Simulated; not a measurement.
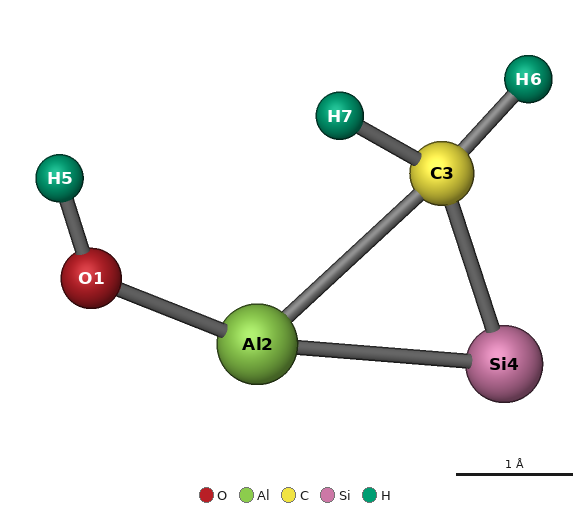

Orthographic view with a scale bar. The geometry was computed by an optimisation with PBE-D4/def2-SVP. No frequency run is at hand to confirm it as a minimum.

Write Cartesian coordinates in Å in the frame of the picture: x to the right, y up, z towards the viewer, origin at the mean of the atomic positions.

```xyz
7
CH3AlOSi
O   -1.95  -0.51   0.71
Al  -0.52  -1.08  -0.04
C    1.07   0.39  -0.37
Si   1.61  -1.25  -0.98
H   -2.23   0.35   1.05
H    1.82   1.21  -0.48
H    0.19   0.89   0.12
```

Cost: the run behind this (7 atoms in its input) took 38 s of wall time on 2 threads of Arm Neoverse V2. The host was shared, and the program was a development build.
